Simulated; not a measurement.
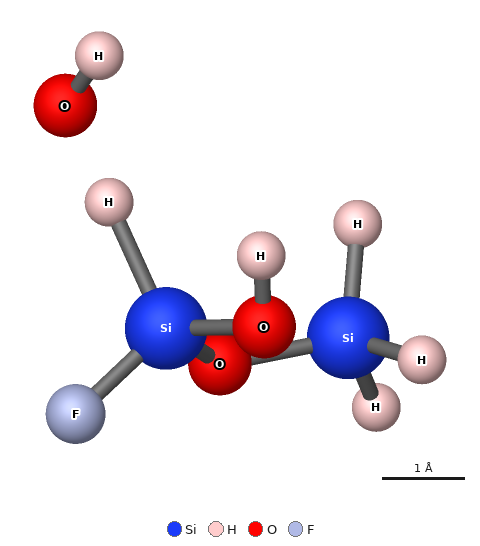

Fig. 1: The starting structure (ball-and-stick view, seen at a tilt).

## Geometry relaxation of Si2H6O3F (part 1 of 2)

System: Si2H6O3F, multiplicity 2.
Method: UHF/def2-SVP.

The run did not end well. The input holds or restrains some coordinates. It belongs to a series of runs on one base structure; here: pulled along the bonds that form and break, towards end B.

### Input
```yaml
crystal:
  periodic: [false, false, false]
  atoms:
    - { symbol: Si, position_ang: [0.0, 0.0, 0.0] }
    - { symbol: H, position_ang: [0.0, 0.0, 1.71] }
    - { symbol: O, position_ang: [1.5842, 0.0, -0.5594] }
    - { symbol: Si, position_ang: [2.4906, -1.3762, -0.8866] }
    - { symbol: H, position_ang: [1.6598, -2.3521, -1.5857] }
    - { symbol: H, position_ang: [3.6318, -1.0202, -1.7249] }
    - { symbol: H, position_ang: [2.9691, -1.9538, 0.366] }
    - { symbol: F, position_ang: [-0.7489, 1.2974, -0.5295] }
    - { symbol: O, position_ang: [-0.7913, -1.3709, -0.5594] }
    - { symbol: H, position_ang: [-1.2459, -1.8365, 0.2129] }
    - { symbol: O, position_ang: [0.0, 0.0, 3.02] }
    - { symbol: H, position_ang: [-0.5144, -0.8011, 3.3571] }
magnetization:
  spin_polarized: true
  initial_magnetization: 1
basis:
  gaussian: { orbitals: def2-SVP }
hamiltonian:
  xc: hf
relax:
  f_tol: 0.15
  max_steps: 25
  restrain:
    - { distance: [1, 10], at: 1.01, k: 30.0 }
    - { distance: [0, 1], at: 2.66, k: 30.0 }
```

Hardware: 4 threads of Arm Neoverse V1, 24 GiB of memory available, shared host.

Run as:
```bash
dft run input.yaml --threads 4 --pin off --max-ram 5120MiB --backend cpu --events-out ev --progress --plain --runs-dir out
```

### Output
```
The last accepted step is kept in [file] (removed where the run ends without a failure and the disk answers)
Engine: dft, aarch64-unknown-linux-gnu
Functional definition: HF
  exchange = exact_x
  correlation = 0
1223 factors; integrals over basis functions are off by at most 4.1e-4 eV
mean field evaluation 1: about -24619.9326 eV, gradient 3.9e1 eV
mean field evaluation 2: about -24619.9337 eV, gradient 3.9e1 eV
mean field evaluation 4: about -24626.6433 eV, gradient 3.7e0 eV
mean field evaluation 8: about -24626.9958 eV, gradient 3.9e-1 eV
mean field evaluation 16: about -24623.9191 eV, gradient 2.0e1 eV
mean field evaluation 32: about -24625.9313 eV, gradient 1.8e-1 eV
mean field evaluation 64: about -24625.7906 eV, gradient 3.0e0 eV
mean field -24627.00287818 eV, -905.0256629909 hartree, gradient 2.5e-5 eV, S^2 0.793836; 0 other end points of the search recorded, 0 dependent functions left out
the calculation of the forces begins
reference -24627.00287818 eV, -905.0256629909 hartree; 34, 33 occupied and 88, 89 virtual orbitals, 1223 factors
relax step   1: F+E_penalty+E_count = -24627.00287818 eV  Δ(F+E_penalty+E_count) = +0.000e0 eV  max|allowed force component| = 3.202e0 eV/Å  E_restraint = 14.88750000 eV  max|allowed force component, restraints' pulls added| = 3.618e1 eV/Å  Δτ_max = 0.0000 Å  (109 SCF iters, accepted)
  distance H 1 - O 10 = 1.3100 Å
  distance Si 0 - H 1 = 1.7100 Å
these checks for a lower state are left out or cut short: starts, cluster_reference, orbital_swaps, neighbouring_geometries, increment
1223 factors; integrals over basis functions are off by at most 8.8e-4 eV
mean field -24627.40842092 eV, -905.0405664117 hartree, gradient 1.4e-5 eV, S^2 0.768415; 0 other end points of the search recorded, 0 dependent functions left out
[... from here on the field's lines of each further geometry are left out, up to the last ...]
relax step   2: F+E_penalty+E_count = -24627.40842092 eV  Δ(F+E_penalty+E_count) = -4.055e-1 eV  max|allowed force component| = 4.496e0 eV/Å  E_restraint = 5.73238328 eV  max|allowed force component, restraints' pulls added| = 2.636e1 eV/Å  Δτ_max = 0.1947 Å  (40 SCF iters, accepted)
relax step   3: F+E_penalty+E_count = -24627.73598234 eV  Δ(F+E_penalty+E_count) = -3.276e-1 eV  max|allowed force component| = 4.825e0 eV/Å  E_restraint = 1.57993780 eV  max|allowed force component, restraints' pulls added| = 8.168e0 eV/Å  Δτ_max = 0.1949 Å  (33 SCF iters, accepted)
relax step   4: F+E_penalty+E_count = -24628.08187420 eV  Δ(F+E_penalty+E_count) = -3.459e-1 eV  max|allowed force component| = 2.988e0 eV/Å  E_restraint = 0.24572990 eV  max|allowed force component, restraints' pulls added| = 2.678e0 eV/Å  Δτ_max = 0.1944 Å  (30 SCF iters, accepted)
relax step   5: F+E_penalty+E_count = -24628.45898248 eV  Δ(F+E_penalty+E_count) = -3.771e-1 eV  max|allowed force component| = 1.337e0 eV/Å  E_restraint = 0.02776733 eV  max|allowed force component, restraints' pulls added| = 1.009e0 eV/Å  Δτ_max = 0.1945 Å  (31 SCF iters, accepted)
relax step   6: F+E_penalty+E_count = -24628.38082110 eV  Δ(F+E_penalty+E_count) = +7.816e-2 eV  max|allowed force component| = 3.585e0 eV/Å  E_restraint = 0.01595119 eV  max|allowed force component, restraints' pulls added| = 4.057e0 eV/Å  Δτ_max = 0.1939 Å  (32 SCF iters, rejected (line search))
relax step   7: F+E_penalty+E_count = -24628.54418383 eV  Δ(F+E_penalty+E_count) = -8.520e-2 eV  max|allowed force component| = 1.402e0 eV/Å  E_restraint = 0.02501743 eV  max|allowed force component, restraints' pulls added| = 5.640e-1 eV/Å  Δτ_max = 0.0969 Å  (32 SCF iters, accepted)
relax step   8: F+E_penalty+E_count = -24628.60017349 eV  Δ(F+E_penalty+E_count) = -5.599e-2 eV  max|allowed force component| = 1.434e0 eV/Å  E_restraint = 0.02416927 eV  max|allowed force component, restraints' pulls added| = 2.861e-1 eV/Å  Δτ_max = 0.0999 Å  (33 SCF iters, accepted)
relax step   9: F+E_penalty+E_count = -24628.65288925 eV  Δ(F+E_penalty+E_count) = -5.272e-2 eV  max|allowed force component| = 1.450e0 eV/Å  E_restraint = 0.02460196 eV  max|allowed force component, restraints' pulls added| = 2.188e-1 eV/Å  Δτ_max = 0.1500 Å  (32 SCF iters, accepted)
relax step  10: F+E_penalty+E_count = -24628.69426911 eV  Δ(F+E_penalty+E_count) = -4.138e-2 eV  max|allowed force component| = 1.455e0 eV/Å  E_restraint = 0.02409966 eV  max|allowed force component, restraints' pulls added| = 4.766e-1 eV/Å  Δτ_max = 0.2000 Å  (30 SCF iters, accepted)
relax step  11: F+E_penalty+E_count = -24628.71784403 eV  Δ(F+E_penalty+E_count) = -2.357e-2 eV  max|allowed force component| = 1.272e0 eV/Å  E_restraint = 0.02690465 eV  max|allowed force component, restraints' pulls added| = 7.659e-1 eV/Å  Δτ_max = 0.2000 Å  (30 SCF iters, accepted)
relax step  12: F+E_penalty+E_count = -24628.72787322 eV  Δ(F+E_penalty+E_count) = -1.003e-2 eV  max|allowed force component| = 1.253e0 eV/Å  E_restraint = 0.02729685 eV  max|allowed force component, restraints' pulls added| = 6.215e-1 eV/Å  Δτ_max = 0.0202 Å  (26 SCF iters, accepted)
relax step  13: F+E_penalty+E_count = -24628.75179502 eV  Δ(F+E_penalty+E_count) = -2.392e-2 eV  max|allowed force component| = 1.180e0 eV/Å  E_restraint = 0.02702659 eV  max|allowed force component, restraints' pulls added| = 2.317e-1 eV/Å  Δτ_max = 0.1190 Å  (32 SCF iters, accepted)
relax step  14: F+E_penalty+E_count = -24628.63104797 eV  Δ(F+E_penalty+E_count) = +1.207e-1 eV  max|allowed force component| = 2.422e0 eV/Å  E_restraint = 0.00175217 eV  max|allowed force component, restraints' pulls added| = 2.616e0 eV/Å  Δτ_max = 0.1951 Å  (32 SCF iters, rejected (line search))
relax step  15: F+E_penalty+E_count = -24628.76427399 eV  Δ(F+E_penalty+E_count) = -1.248e-2 eV  max|allowed force component| = 1.235e0 eV/Å  E_restraint = 0.02494964 eV  max|allowed force component, restraints' pulls added| = 1.661e-1 eV/Å  Δτ_max = 0.0971 Å  (31 SCF iters, accepted)
relax step  16: F+E_penalty+E_count = -24628.75985701 eV  Δ(F+E_penalty+E_count) = +4.417e-3 eV  max|allowed force component| = 1.366e0 eV/Å  E_restraint = 0.01777606 eV  max|allowed force component, restraints' pulls added| = 6.949e-1 eV/Å  Δτ_max = 0.0964 Å  (31 SCF iters, accepted)
relax step  17: F+E_penalty+E_count = -24628.77632193 eV  Δ(F+E_penalty+E_count) = -1.646e-2 eV  max|allowed force component| = 1.199e0 eV/Å  E_restraint = 0.02192742 eV  max|allowed force component, restraints' pulls added| = 3.828e-1 eV/Å  Δτ_max = 0.1500 Å  (31 SCF iters, accepted)
relax step  18: F+E_penalty+E_count = -24628.78285035 eV  Δ(F+E_penalty+E_count) = -6.528e-3 eV  max|allowed force component| = 1.281e0 eV/Å  E_restraint = 0.01648226 eV  max|allowed force component, restraints' pulls added| = 6.875e-1 eV/Å  Δτ_max = 0.1951 Å  (32 SCF iters, accepted)
relax step  19: F+E_penalty+E_count = -24628.80388659 eV  Δ(F+E_penalty+E_count) = -2.104e-2 eV  max|allowed force component| = 1.304e0 eV/Å  E_restraint = 0.01863874 eV  max|allowed force component, restraints' pulls added| = 6.124e-1 eV/Å  Δτ_max = 0.1950 Å  (32 SCF iters, accepted)
relax step  20: F+E_penalty+E_count = -24628.82614881 eV  Δ(F+E_penalty+E_count) = -2.226e-2 eV  max|allowed force component| = 1.405e0 eV/Å  E_restraint = 0.01909372 eV  max|allowed force component, restraints' pulls added| = 5.970e-1 eV/Å  Δτ_max = 0.1921 Å  (33 SCF iters, accepted)
relax step  21: F+E_penalty+E_count = -24628.84710823 eV  Δ(F+E_penalty+E_count) = -2.096e-2 eV  max|allowed force component| = 1.149e0 eV/Å  E_restraint = 0.02567206 eV  max|allowed force component, restraints' pulls added| = 8.103e-1 eV/Å  Δτ_max = 0.1958 Å  (31 SCF iters, accepted)
relax step  22: F+E_penalty+E_count = -24628.87128445 eV  Δ(F+E_penalty+E_count) = -2.418e-2 eV  max|allowed force component| = 1.201e0 eV/Å  E_restraint = 0.02579343 eV  max|allowed force component, restraints' pulls added| = 3.672e-1 eV/Å  Δτ_max = 0.2000 Å  (31 SCF iters, accepted)
relax step  23: F+E_penalty+E_count = -24628.89321068 eV  Δ(F+E_penalty+E_count) = -2.193e-2 eV  max|allowed force component| = 1.012e0 eV/Å  E_restraint = 0.02581513 eV  max|allowed force component, restraints' pulls added| = 2.369e-1 eV/Å  Δτ_max = 0.1919 Å  (30 SCF iters, accepted)
the calculation of the forces begins
reference -24628.89751819 eV, -905.0952897272 hartree; 34, 33 occupied and 88, 89 virtual orbitals, 1223 factors
relax step  24: F+E_penalty+E_count = -24628.89751819 eV  Δ(F+E_penalty+E_count) = -4.308e-3 eV  max|allowed force component| = 1.175e0 eV/Å  E_restraint = 0.02573171 eV  max|allowed force component, restraints' pulls added| = 4.869e-1 eV/Å  Δτ_max = 0.1999 Å  (31 SCF iters, accepted)
  distance H 1 - O 10 = 0.9696 Å
  distance Si 0 - H 1 = 2.6692 Å
these checks for a lower state are left out or cut short: starts, cluster_reference, orbital_swaps, neighbouring_geometries, increment
1223 factors; integrals over basis functions are off by at most 7.5e-4 eV
mean field -24628.90132387 eV, -905.0954295832 hartree, gradient 2.2e-5 eV, S^2 0.752140; 0 other end points of the search recorded, 0 dependent functions left out
the calculation of the forces begins
reference -24628.90132387 eV, -905.0954295832 hartree; 34, 33 occupied and 88, 89 virtual orbitals, 1223 factors
relax step  25: F+E_penalty+E_count = -24628.90132387 eV  Δ(F+E_penalty+E_count) = -3.806e-3 eV  max|allowed force component| = 1.230e0 eV/Å  E_restraint = 0.02313625 eV  max|allowed force component, restraints' pulls added| = 3.784e-1 eV/Å  Δτ_max = 0.1104 Å  (32 SCF iters, accepted)
  distance H 1 - O 10 = 0.9720 Å
  distance Si 0 - H 1 = 2.6699 Å
```

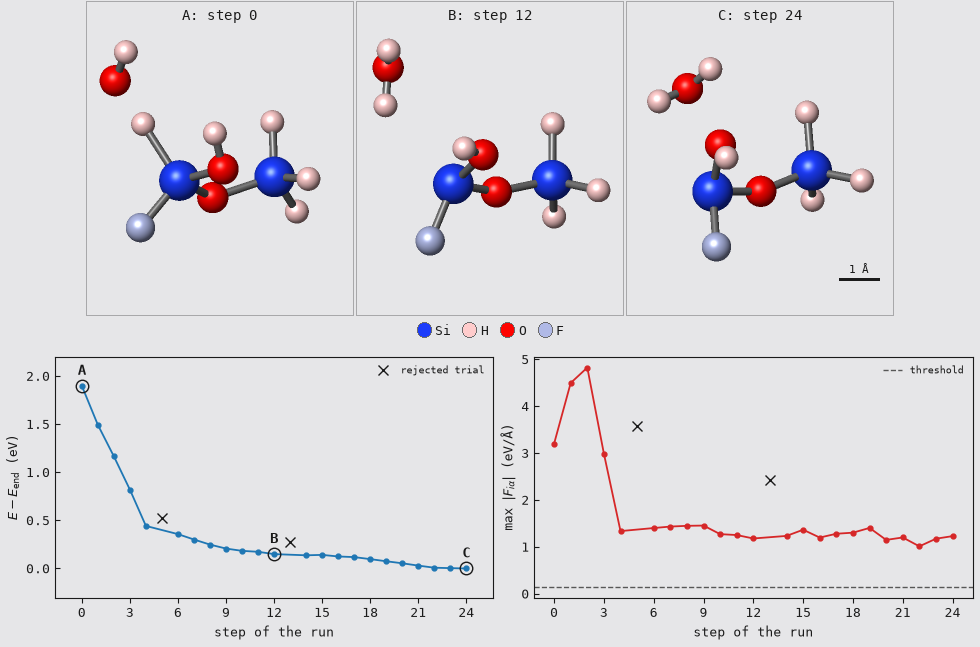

Fig. 2: Frames of the restrained relaxation (ball-and-stick view, seen at a tilt) above the curves, on which the letters mark them (the first geometry is step 0 here and step 1 in the log).

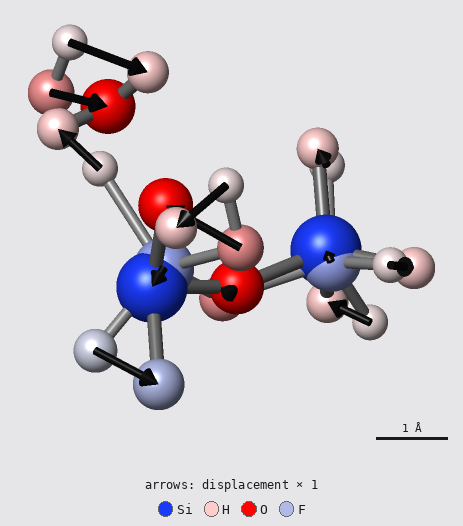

Fig. 3: Start (faint) and end (solid) with the displacements as black arrows, at true length (ball-and-stick view, seen at a tilt). The two geometries are laid on each other by the best rigid fit. The relaxation stopped without meeting its thresholds, so the last structure isn't shown to be converged. H12 moves most after the best rigid fit: 1.29 Å. Largest moves by element: H 1.29 Å, O 1.23 Å, F 1.15 Å, Si 0.35 Å. Distances before and after: Si1–H2 1.710 → 2.670 Å, H2–O11 1.310 → 0.972 Å, Si1–O3 1.680 → 1.616 Å, O11–H12 1.010 → 0.953 Å. New bonds form: H2–O11 (1.31 → 0.97 Å). Among the angles that change: Si1–O3–Si4 125.0° → 160.5°, Si1–O9–H10 109.5° → 115.6°, F8–Si1–O9 109.5° → 103.9°. After 24 geometry steps the energy has fallen by 1.898 eV. The largest force component goes from 3.2 to 1.2 eV/Å. The line search rejected the trial steps at points 5, 13 (counted from 0) and went back. (Atoms are counted from 1 in the order of the input.)

Timing: the run behind this (12 atoms in its input) lasted 43 s of wall time on 4 threads of Arm Neoverse V1. The machine was shared, and the program was a development build.
